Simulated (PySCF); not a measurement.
**Geometry relaxation, with input and output: SiPNH$_{4}$ClO$_{4}$F**

SiPNH$_{4}$ClO$_{4}$F, SMILES N[Si](F)(Cl)OP(=O)(O)O, computed with PBE0-D3(BJ)/def2-SVP geometry optimisation, gas phase (PySCF 2.14.0).

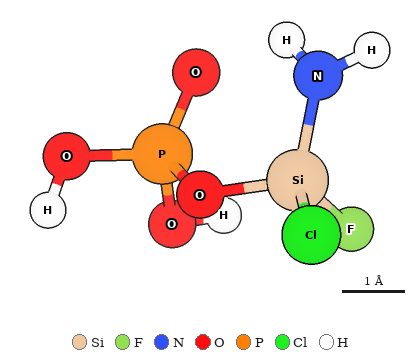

The structure as given in the input (ball-and-stick view, seen at a tilt). Bond lengths as drawn: Cl–Si 1.95 Å, F–Si 1.60 Å, H–N 1.00 to 1.03 Å, H–O 0.95 to 0.96 Å, N–Si 1.72 Å, O–P 1.47 to 1.60 Å and O–Si 1.65 Å.

**Input file**
```
{"job": {"xc": "PBE0", "basis": "def2-SVP", "d3": "d3bj", "grid": 2, "kind": "geom", "shake": 0.01}, "charge": 0, "multiplicity": 1}
Si    -1.195832    -0.828261    -0.359492
F     -0.838900    -1.999439     0.663143
N     -2.102582     0.456998     0.348658
O      0.257218    -0.245347    -0.878734
P      1.221203     0.567811     0.049553
O      0.564266     1.399713     1.065511
O      2.122155     1.337707    -0.980242
O      2.222030    -0.539507     0.619415
Cl    -2.077591    -1.613671    -1.916992
H     -3.021784     0.377804     0.721427
H     -1.549108     1.176519     0.826049
H      2.523547     0.755829    -1.614019
H      1.885587    -0.863528     1.463127
```

The first line tells a small driver script what to run in PySCF; the rest is the geometry in Å.

Hardware: 1 CPU thread, shared host.

Run as:
```bash
OMP_NUM_THREADS=1 python <driver script> task.json out
```

**Output**
```
step   0  E = -1547.68510909  max force = 0.038963
step   1  E = -1547.69336532  max force = 0.006377
step   2  E = -1547.69369879  max force = 0.002011
step   3  E = -1547.69380974  max force = 0.001505
step   4  E = -1547.69387172  max force = 0.001287
step   5  E = -1547.69402096  max force = 0.002476
step   6  E = -1547.69413156  max force = 0.002182
step   7  E = -1547.69423690  max force = 0.001589
step   8  E = -1547.69429132  max force = 0.000421
step   9  E = -1547.69430095  max force = 0.000488
step  10  E = -1547.69431223  max force = 0.000472
step  11  E = -1547.69433640  max force = 0.001025
step  12  E = -1547.69437846  max force = 0.002375
step  13  E = -1547.69441937  max force = 0.002619
step  14  E = -1547.69451220  max force = 0.001720
step  15  E = -1547.69455640  max force = 0.000514
step  16  E = -1547.69456353  max force = 0.000380
optimisation converged
```

**Trajectory as extended XYZ (Å, eV, eV/Å), 17 frames, from step=0 to step=16**
```
13
Properties=species:S:1:pos:R:3:forces:R:3 step=0 energy=-42114.65694
Si   -1.1958   -0.8283   -0.3595   -1.0925   2.0036   1.4848
F    -0.8389   -1.9994    0.6631    0.2448  -0.6823   0.5271
N    -2.1026    0.4570    0.3487    1.5669  -0.4432  -0.6228
O     0.2572   -0.2454   -0.8787   -0.6378  -0.5458  -0.8733
P     1.2212    0.5678    0.0495    1.0148   0.6839   0.8491
O     0.5643    1.3997    1.0655   -0.2835   0.2529   0.3165
O     2.1222    1.3377   -0.9802    0.1582   0.9455   0.0723
O     2.2220   -0.5395    0.6194    0.2136  -0.2213   0.2186
Cl   -2.0776   -1.6137   -1.9170   -0.9227  -0.8935  -1.4767
H    -3.0218    0.3778    0.7214   -0.7946  -0.2495   0.1856
H    -1.5491    1.1765    0.8260   -0.0192  -0.2422  -0.1416
H     2.5236    0.7558   -1.6140    0.4453  -0.4471  -0.6879
H     1.8856   -0.8635    1.4631    0.1067  -0.1609   0.1483
13
Properties=species:S:1:pos:R:3:forces:R:3 step=1 energy=-42114.88160
Si   -1.7378   -1.1829   -1.2345    0.3279  -0.2113  -0.1578
F    -1.3814   -2.4243   -0.2522   -0.0594   0.1115  -0.0193
N    -2.5822    0.0826   -0.5343   -0.2744  -0.0994   0.0114
O    -0.2371   -0.6054   -1.7105    0.0840   0.0790   0.1573
P     0.7923    0.2556   -0.8015   -0.2021  -0.2369  -0.1703
O     0.1209    1.0937    0.2100    0.0004   0.0289  -0.0105
O     1.6746    1.0324   -1.8730   -0.0257  -0.0989  -0.0065
O     1.8246   -0.8387   -0.2338   -0.0314   0.0657  -0.0276
Cl   -2.6734   -2.0445   -2.8343    0.0931   0.1835   0.1724
H    -3.5469    0.0115   -0.2324    0.0782   0.0521  -0.0277
H    -2.0258    0.7749   -0.0362    0.0602   0.0747   0.0400
H     2.0789    0.4588   -2.5399   -0.0590   0.0497   0.0774
H     1.5226   -1.2120    0.6058    0.0081   0.0014  -0.0389
13
Properties=species:S:1:pos:R:3:forces:R:3 step=2 energy=-42114.89068
Si   -1.7250   -1.1936   -1.2258   -0.0553  -0.0770  -0.0490
F    -1.3892   -2.4260   -0.2287   -0.0014   0.0659  -0.0119
N    -2.5820    0.0781   -0.5449    0.0014   0.0346   0.0522
O    -0.2281   -0.6226   -1.7015    0.0420  -0.0237   0.0925
P     0.7845    0.2448   -0.7922   -0.0499  -0.0478  -0.1034
O     0.1052    1.0675    0.2269    0.0112  -0.0102   0.0046
O     1.6405    1.0434   -1.8657    0.0140   0.0162   0.0024
O     1.8450   -0.8308   -0.2457   -0.0267   0.0368   0.0069
Cl   -2.6538   -2.0403   -2.8292    0.0462   0.0677   0.0614
H    -3.5508    0.0479   -0.2557    0.0111  -0.0556  -0.0531
H    -2.0200    0.7764   -0.0563    0.0090   0.0015  -0.0026
H     2.0449    0.4794   -2.5380   -0.0095   0.0087   0.0024
H     1.5580   -1.2227    0.5899    0.0079  -0.0172  -0.0024
13
Properties=species:S:1:pos:R:3:forces:R:3 step=3 energy=-42114.89370
Si   -1.7219   -1.1941   -1.2148   -0.0688   0.0266  -0.0078
F    -1.4056   -2.4137   -0.1989    0.0151   0.0052   0.0020
N    -2.5865    0.0852   -0.5577    0.0774   0.0263   0.0215
O    -0.2214   -0.6371   -1.6865    0.0360  -0.0680   0.0116
P     0.7872    0.2371   -0.7867    0.0027   0.0403   0.0054
O     0.1099    1.0468    0.2440   -0.0059  -0.0119   0.0012
O     1.6215    1.0532   -1.8634    0.0168   0.0419   0.0036
O     1.8670   -0.8265   -0.2579    0.0128   0.0040   0.0086
Cl   -2.6366   -2.0358   -2.8226   -0.0058  -0.0121  -0.0091
H    -3.5603    0.0312   -0.2938   -0.0422   0.0251   0.0077
H    -2.0406    0.7905   -0.0590   -0.0501  -0.0597  -0.0136
H     2.0221    0.4986   -2.5444    0.0125  -0.0098  -0.0310
H     1.5945   -1.2341    0.5748   -0.0006  -0.0077  -0.0001
13
Properties=species:S:1:pos:R:3:forces:R:3 step=4 energy=-42114.89538
Si   -1.7231   -1.1979   -1.2089   -0.0608   0.0651   0.0155
F    -1.4202   -2.4103   -0.1817    0.0186  -0.0159   0.0052
N    -2.5912    0.0867   -0.5658    0.0500   0.0030  -0.0031
O    -0.2154   -0.6531   -1.6740    0.0238  -0.0662  -0.0103
P     0.7899    0.2322   -0.7829    0.0102   0.0464   0.0408
O     0.1098    1.0307    0.2545   -0.0096  -0.0002   0.0015
O     1.6078    1.0627   -1.8623    0.0033   0.0120   0.0025
O     1.8862   -0.8189   -0.2635    0.0263  -0.0004  -0.0069
Cl   -2.6267   -2.0406   -2.8206   -0.0227  -0.0335  -0.0315
H    -3.5704    0.0424   -0.3191   -0.0195   0.0127  -0.0052
H    -2.0499    0.7876   -0.0589   -0.0171  -0.0186   0.0123
H     2.0086    0.5170   -2.5509    0.0053  -0.0056  -0.0171
H     1.6238   -1.2371    0.5672   -0.0079   0.0012  -0.0037
13
Properties=species:S:1:pos:R:3:forces:R:3 step=5 energy=-42114.89945
Si   -1.7288   -1.2112   -1.1905    0.0149   0.1273   0.0710
F    -1.4805   -2.4001   -0.1244    0.0089  -0.0522  -0.0017
N    -2.5943    0.1013   -0.6014   -0.0490  -0.0468  -0.0631
O    -0.1925   -0.7175   -1.6251    0.0001  -0.0734  -0.0411
P     0.7959    0.2109   -0.7617    0.0168   0.0669   0.0443
O     0.1049    0.9691    0.2985    0.0055   0.0121   0.0081
O     1.5446    1.0904   -1.8550   -0.0116  -0.0283  -0.0045
O     1.9586   -0.7864   -0.2834    0.0283  -0.0015  -0.0302
Cl   -2.5973   -2.0624   -2.8142   -0.0553  -0.0623  -0.0589
H    -3.5901    0.0902   -0.4227    0.0280  -0.0017  -0.0211
H    -2.0693    0.7822   -0.0570    0.0488   0.0539   0.0620
H     1.9427    0.5758   -2.5696   -0.0180   0.0021   0.0295
H     1.7354   -1.2407    0.5396   -0.0174   0.0038   0.0055
13
Properties=species:S:1:pos:R:3:forces:R:3 step=6 energy=-42114.90246
Si   -1.7349   -1.2267   -1.1640    0.1006   0.1122   0.0968
F    -1.5704   -2.3862   -0.0524    0.0037  -0.0671  -0.0166
N    -2.5889    0.1265   -0.6559   -0.0615  -0.0351  -0.0759
O    -0.1613   -0.8069   -1.5487   -0.0380  -0.0677  -0.0560
P     0.8043    0.1804   -0.7269    0.0141   0.0812   0.0607
O     0.1148    0.8851    0.3707   -0.0036   0.0189  -0.0101
O     1.4456    1.1191   -1.8408   -0.0292  -0.0322  -0.0003
O     2.0528   -0.7401   -0.3173    0.0050  -0.0127  -0.0326
Cl   -2.5607   -2.0948   -2.8007   -0.0685  -0.0609  -0.0672
H    -3.5976    0.1623   -0.5799    0.0506  -0.0110  -0.0181
H    -2.0923    0.7805   -0.0564    0.0584   0.0693   0.0712
H     1.8277    0.6411   -2.5888   -0.0170  -0.0032   0.0439
H     1.8902   -1.2386    0.4942   -0.0146   0.0083   0.0042
13
Properties=species:S:1:pos:R:3:forces:R:3 step=7 energy=-42114.90532
Si   -1.7315   -1.2368   -1.1651    0.0587   0.0717   0.0636
F    -1.5856   -2.4076   -0.0622    0.0018  -0.0445  -0.0112
N    -2.5673    0.1272   -0.6567   -0.0817  -0.0316  -0.0451
O    -0.1510   -0.8334   -1.5382   -0.0029  -0.0432  -0.0316
P     0.7960    0.1803   -0.7244   -0.0049   0.0493   0.0116
O     0.0927    0.8827    0.3659    0.0252   0.0171   0.0147
O     1.4197    1.1215   -1.8459   -0.0221  -0.0316   0.0088
O     2.0599   -0.7156   -0.3082   -0.0077  -0.0037  -0.0172
Cl   -2.5668   -2.0896   -2.8084   -0.0400  -0.0254  -0.0338
H    -3.5762    0.1824   -0.6012    0.0332  -0.0179  -0.0188
H    -2.0702    0.7634   -0.0371    0.0546   0.0524   0.0336
H     1.8076    0.6418   -2.5896   -0.0087  -0.0009   0.0278
H     1.9020   -1.2146    0.5042   -0.0056   0.0084  -0.0024
13
Properties=species:S:1:pos:R:3:forces:R:3 step=8 energy=-42114.90680
Si   -1.7283   -1.2461   -1.1591    0.0166   0.0016   0.0082
F    -1.6026   -2.4238   -0.0602   -0.0044  -0.0008  -0.0069
N    -2.5552    0.1287   -0.6662   -0.0068  -0.0019   0.0217
O    -0.1408   -0.8588   -1.5183   -0.0094   0.0038   0.0157
P     0.7917    0.1789   -0.7152    0.0155   0.0117  -0.0018
O     0.0923    0.8739    0.3823   -0.0046  -0.0075  -0.0090
O     1.3855    1.1274   -1.8456   -0.0139  -0.0021  -0.0042
O     2.0757   -0.6940   -0.3135   -0.0006  -0.0118   0.0058
Cl   -2.5677   -2.0928   -2.8069   -0.0090   0.0012  -0.0069
H    -3.5637    0.1981   -0.6382    0.0041  -0.0093  -0.0074
H    -2.0623    0.7590   -0.0343    0.0044   0.0091  -0.0160
H     1.7718    0.6486   -2.5903    0.0033   0.0012   0.0023
H     1.9329   -1.1976    0.4988    0.0047   0.0048  -0.0015
13
Properties=species:S:1:pos:R:3:forces:R:3 step=9 energy=-42114.90706
Si   -1.7272   -1.2487   -1.1567    0.0048   0.0006  -0.0032
F    -1.6073   -2.4287   -0.0599   -0.0041   0.0033  -0.0044
N    -2.5522    0.1282   -0.6669    0.0056  -0.0056   0.0251
O    -0.1384   -0.8651   -1.5128   -0.0030  -0.0041   0.0163
P     0.7915    0.1781   -0.7135    0.0011   0.0007  -0.0052
O     0.0906    0.8710    0.3844    0.0019  -0.0018  -0.0001
O     1.3755    1.1281   -1.8474   -0.0003   0.0014  -0.0002
O     2.0806   -0.6885   -0.3141   -0.0041  -0.0003  -0.0043
Cl   -2.5693   -2.0908   -2.8063   -0.0007   0.0009  -0.0027
H    -3.5607    0.1978   -0.6449   -0.0041   0.0008  -0.0014
H    -2.0603    0.7613   -0.0367   -0.0051  -0.0004  -0.0187
H     1.7633    0.6500   -2.5916    0.0055   0.0008  -0.0035
H     1.9430   -1.1913    0.4995    0.0025   0.0036   0.0023
13
Properties=species:S:1:pos:R:3:forces:R:3 step=10 energy=-42114.90737
Si   -1.7270   -1.2529   -1.1531   -0.0080  -0.0033  -0.0212
F    -1.6159   -2.4375   -0.0607   -0.0027   0.0055   0.0010
N    -2.5507    0.1252   -0.6647    0.0151  -0.0093   0.0242
O    -0.1359   -0.8739   -1.5031    0.0024  -0.0033   0.0202
P     0.7915    0.1781   -0.7124   -0.0069  -0.0051  -0.0120
O     0.0913    0.8717    0.3853    0.0018   0.0007   0.0047
O     1.3647    1.1269   -1.8527    0.0035   0.0057  -0.0035
O     2.0875   -0.6793   -0.3157   -0.0053  -0.0001  -0.0052
Cl   -2.5698   -2.0865   -2.8076    0.0086   0.0013   0.0028
H    -3.5591    0.1970   -0.6511   -0.0076   0.0078   0.0031
H    -2.0601    0.7620   -0.0375   -0.0079  -0.0024  -0.0143
H     1.7551    0.6484   -2.5954    0.0051   0.0005  -0.0040
H     1.9576   -1.1777    0.5018    0.0019   0.0021   0.0043
13
Properties=species:S:1:pos:R:3:forces:R:3 step=11 energy=-42114.90803
Si   -1.7273   -1.2652   -1.1434   -0.0307  -0.0078  -0.0527
F    -1.6427   -2.4609   -0.0616   -0.0016   0.0033   0.0103
N    -2.5458    0.1164   -0.6576    0.0196  -0.0128   0.0197
O    -0.1291   -0.9003   -1.4730    0.0150   0.0001   0.0195
P     0.7907    0.1785   -0.7100   -0.0231  -0.0128  -0.0149
O     0.0933    0.8756    0.3872    0.0041   0.0066   0.0088
O     1.3328    1.1218   -1.8700    0.0050   0.0099  -0.0064
O     2.1055   -0.6526   -0.3206   -0.0004  -0.0013  -0.0064
Cl   -2.5643   -2.0758   -2.8141    0.0228   0.0023   0.0154
H    -3.5531    0.2002   -0.6686   -0.0088   0.0152   0.0089
H    -2.0584    0.7593   -0.0348   -0.0052  -0.0023  -0.0043
H     1.7294    0.6420   -2.6084    0.0037  -0.0021  -0.0033
H     1.9981   -1.1375    0.5081   -0.0004   0.0017   0.0056
13
Properties=species:S:1:pos:R:3:forces:R:3 step=12 energy=-42114.90917
Si   -1.7285   -1.2983   -1.1164   -0.0531  -0.0147  -0.1221
F    -1.7187   -2.5247   -0.0685    0.0021   0.0039   0.0160
N    -2.5337    0.0903   -0.6327    0.0223  -0.0249   0.0127
O    -0.1119   -0.9690   -1.3805    0.0376   0.0044   0.0203
P     0.7876    0.1820   -0.7038   -0.0545  -0.0164  -0.0123
O     0.1051    0.8988    0.3896    0.0011   0.0072   0.0129
O     1.2428    1.0976   -1.9226    0.0015   0.0127  -0.0131
O     2.1503   -0.5783   -0.3371    0.0131  -0.0048  -0.0086
Cl   -2.5326   -2.0430   -2.8375    0.0439   0.0029   0.0476
H    -3.5338    0.2096   -0.7152   -0.0121   0.0342   0.0256
H    -2.0547    0.7444   -0.0165    0.0034   0.0034   0.0107
H     1.6527    0.6094   -2.6480    0.0000  -0.0081   0.0008
H     2.1047   -1.0173    0.5221   -0.0053   0.0002   0.0095
13
Properties=species:S:1:pos:R:3:forces:R:3 step=13 energy=-42114.91029
Si   -1.7296   -1.3171   -1.1058   -0.0667  -0.0079  -0.1347
F    -1.7537   -2.5667   -0.0871    0.0057   0.0029   0.0108
N    -2.5264    0.0696   -0.6052    0.0050  -0.0288   0.0018
O    -0.1059   -0.9996   -1.3321    0.0495   0.0033   0.0244
P     0.7819    0.1882   -0.7064   -0.0529  -0.0261  -0.0185
O     0.1070    0.9266    0.3771    0.0003   0.0095   0.0147
O     1.1987    1.0744   -1.9605    0.0057   0.0216  -0.0064
O     2.1640   -0.5375   -0.3423    0.0152  -0.0051  -0.0063
Cl   -2.5135   -2.0174   -2.8561    0.0463   0.0015   0.0578
H    -3.5211    0.2110   -0.7124   -0.0103   0.0339   0.0284
H    -2.0410    0.7308   -0.0022    0.0134   0.0050   0.0168
H     1.6216    0.5756   -2.6712   -0.0041  -0.0102   0.0031
H     2.1473   -0.9365    0.5372   -0.0068   0.0004   0.0079
13
Properties=species:S:1:pos:R:3:forces:R:3 step=14 energy=-42114.91281
Si   -1.7350   -1.3305   -1.1176   -0.0884   0.0084  -0.0429
F    -1.7604   -2.6104   -0.1378   -0.0025  -0.0120  -0.0032
N    -2.5162    0.0419   -0.5575   -0.0446  -0.0053  -0.0230
O    -0.1108   -1.0063   -1.3252    0.0629   0.0253   0.0272
P     0.7677    0.2001   -0.7245    0.0054  -0.0567  -0.0464
O     0.0870    0.9704    0.3330    0.0064   0.0225   0.0195
O     1.1950    1.0474   -2.0021    0.0078   0.0334   0.0074
O     2.1467   -0.5135   -0.3246    0.0029  -0.0023   0.0067
Cl   -2.5142   -1.9854   -2.8856    0.0287   0.0054   0.0303
H    -3.5102    0.2092   -0.6290    0.0041  -0.0145   0.0039
H    -1.9934    0.7074    0.0097    0.0330   0.0011   0.0191
H     1.6433    0.5298   -2.6833   -0.0121  -0.0063   0.0042
H     2.1297   -0.8587    0.5775   -0.0034   0.0011  -0.0029
13
Properties=species:S:1:pos:R:3:forces:R:3 step=15 energy=-42114.91402
Si   -1.7373   -1.3432   -1.1137   -0.0089  -0.0098  -0.0109
F    -1.8022   -2.6426   -0.1632   -0.0016  -0.0171   0.0087
N    -2.5180    0.0237   -0.5413   -0.0004   0.0253  -0.0070
O    -0.1028   -1.0331   -1.2641    0.0184   0.0123   0.0264
P     0.7665    0.2038   -0.7172   -0.0072  -0.0165  -0.0085
O     0.1007    0.9936    0.3358   -0.0182  -0.0022   0.0065
O     1.1476    1.0260   -2.0261    0.0230   0.0238  -0.0016
O     2.1665   -0.4766   -0.3322   -0.0056  -0.0068  -0.0017
Cl   -2.4671   -1.9612   -2.9143    0.0034   0.0131   0.0002
H    -3.5045    0.2164   -0.6437    0.0007  -0.0165   0.0046
H    -1.9928    0.6836    0.0316    0.0110  -0.0041  -0.0079
H     1.5933    0.4980   -2.7010   -0.0120  -0.0013  -0.0054
H     2.1794   -0.7866    0.5826   -0.0028  -0.0002  -0.0035
13
Properties=species:S:1:pos:R:3:forces:R:3 step=16 energy=-42114.91421
Si   -1.7365   -1.3428   -1.1180   -0.0001  -0.0034   0.0100
F    -1.8004   -2.6401   -0.1637   -0.0016  -0.0071  -0.0058
N    -2.5158    0.0260   -0.5484    0.0012   0.0195  -0.0098
O    -0.1021   -1.0307   -1.2694    0.0036   0.0031   0.0076
P     0.7654    0.2030   -0.7139    0.0009  -0.0067   0.0027
O     0.0962    0.9858    0.3423   -0.0074  -0.0003  -0.0011
O     1.1517    1.0345   -2.0158    0.0113   0.0063   0.0089
O     2.1632   -0.4817   -0.3289    0.0020   0.0028   0.0000
Cl   -2.4644   -1.9632   -2.9177   -0.0025   0.0045  -0.0091
H    -3.5031    0.2175   -0.6451   -0.0008  -0.0144   0.0056
H    -1.9878    0.6838    0.0247    0.0036  -0.0021  -0.0034
H     1.5916    0.5087   -2.6962   -0.0098  -0.0003  -0.0055
H     2.1711   -0.7996    0.5833   -0.0004  -0.0020  -0.0002
```

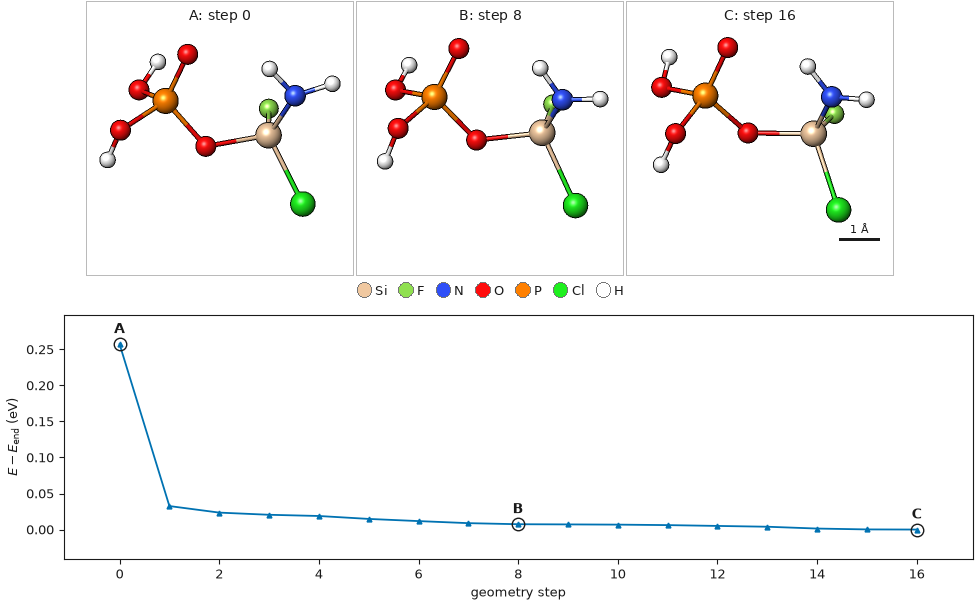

Frames of the relaxation (ball-and-stick view, seen at a tilt) above the curves, on which the letters mark them (steps are counted from 0).

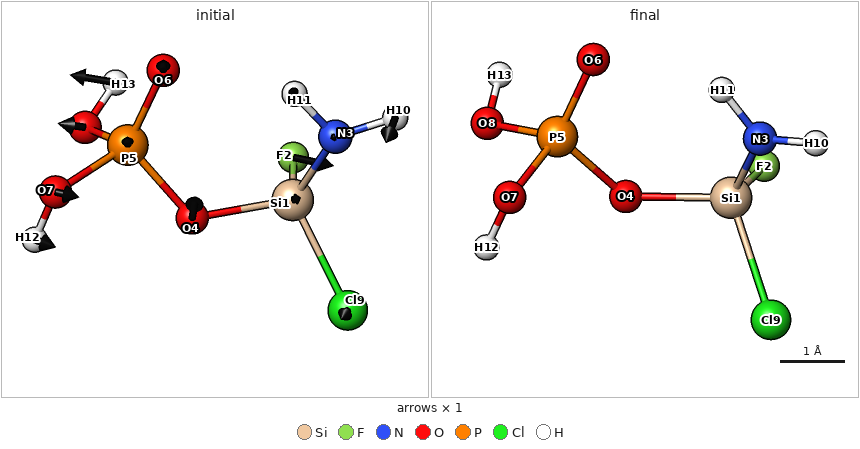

Before (left) and after (right) the relaxation, at one scale (ball-and-stick view, seen at a tilt). The black arrows give the displacements, at true length. The largest move after the best rigid fit is that of H13, 0.74 Å. Largest moves by element: H 0.74 Å, F 0.66 Å, O 0.65 Å, Cl 0.28 Å, P 0.19 Å, Si 0.15 Å. Distances before and after: Si1–Cl9 1.955 → 2.038 Å, Si1–N3 1.725 → 1.675 Å, O4–P5 1.566 → 1.607 Å, P5–O7 1.570 → 1.592 Å. Among the angles that change: Si1–O4–P5 122.6° → 129.8°, H10–N3–H11 112.3° → 115.9°, F2–Si1–Cl9 108.5° → 105.3°. The energy falls by 0.257 eV in 16 geometry steps. The largest force component goes from 2 to 0.019 eV/Å. (Atoms are counted from 1 in the order of the input.)

**Results in brief**

| quantity | value |
| --- | --- |
| outcome | converged |
| total energy | −1547.694564 hartree |
| dipole moment | 1.02 D |
| point group | C1 |
| wall time | 4.8 min |
| peak memory | 0.89 GiB |

Hardware used: one thread of Arm Neoverse V1. The machine was shared with other jobs.
